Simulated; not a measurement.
# CH+ (singlet): trial inputs and their diagnosis at distance C1–H2 = 1.019 Å

2 inputs are run for CH+ (singlet) as typed; the log has to tell whether the result can be used and what must change.

The runs use an electronic-structure code, Gaussian basis; the settings change from run to run.

18 further runs of the same task are left out: 12 that didn't finish, 6 set aside as unsound or not needed.

### 1 What is computed

The geometry derives from a PBE0/def2-TZVP stationary point (not a proven minimum). One bond is set to the value named and the two fragments are kept rigid.

2 atoms, charge 1, spin multiplicity 1.

Atoms are counted from 1 here; the program's logs count them from 0.

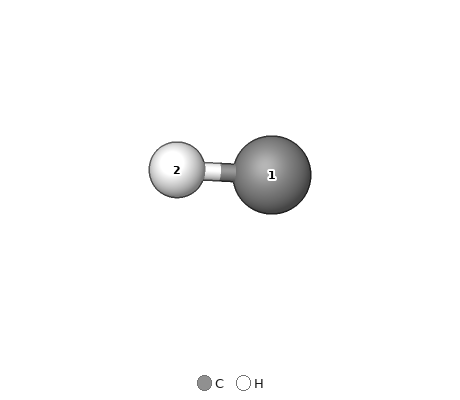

The structure; carbon grey, hydrogen white; atoms are numbered from 1 in the order of the file.

### 2 Input 1

in.yaml

```yaml
crystal:
  periodic: [false, false, false]
  atoms:
    - {symbol: C, position_ang: [0.000000, 0.000000, 0.000000]}
    - {symbol: H, position_ang: [0.000000, 0.000000, 1.019000]}
basis:
  gaussian: {orbitals: cc-pVTZ}
total_charge: 1
correlation: {method: sc_nevpt2, electrons: valence, active_space: {window: {electrons: 2, orbitals: 2}}}
magnetization: {spin_polarized: true, initial_magnetization: 0}
```

Run with:

```bash
$ dft run in.yaml --threads 1 --pin off --events-out ev --progress --plain --max-ram 2393MiB
```

The log of the run:

```text
Error: invalid value for `correlation.active_space`: it starts from restricted Hartree–Fock orbitals; set hamiltonian.xc: hf without magnetization.spin_polarized
```

Run time: 0.03 s. Hardware: 1 thread of AMD EPYC 9R45, shared host.

**Diagnosis.** The run was refused. An active space is asked on unrestricted orbitals. Cure: drop spin_polarized: true.

### 3 Input 2

in.yaml

```yaml
crystal:
  periodic: [false, false, false]
  atoms:
    - {symbol: C, position_ang: [0.000000, 0.000000, 0.000000]}
    - {symbol: H, position_ang: [0.000000, 0.000000, 1.019000]}
basis:
  gaussian: {orbitals: def2-TZVP}
total_charge: 1
magnetization: {spin_polarized: false}
correlation: {method: sc_nevpt2, electrons: valence}
scf: {omitted_lower_state_checks: [cluster_reference]}
```

The command is unchanged.

The log of the run:

```text
Error: this correlation method needs an active space: name one as the reference
```

Wall time 0.03 s (1 thread of AMD EPYC 9R45, shared host).

Diagnosis: The run was refused. This method needs an active space and has none. To mend it, add an active_space block.

### 4 How the runs ended

```csv
input,level,ended,cause,time
1,"NEVPT2(2,2)/cc-pVTZ",refused,an active space is asked on unrestricted orbitals,0.03 s
2,'sc_nevpt2'/def2-TZVP,refused,this method needs an active space and has none,0.03 s
```

2 refused.
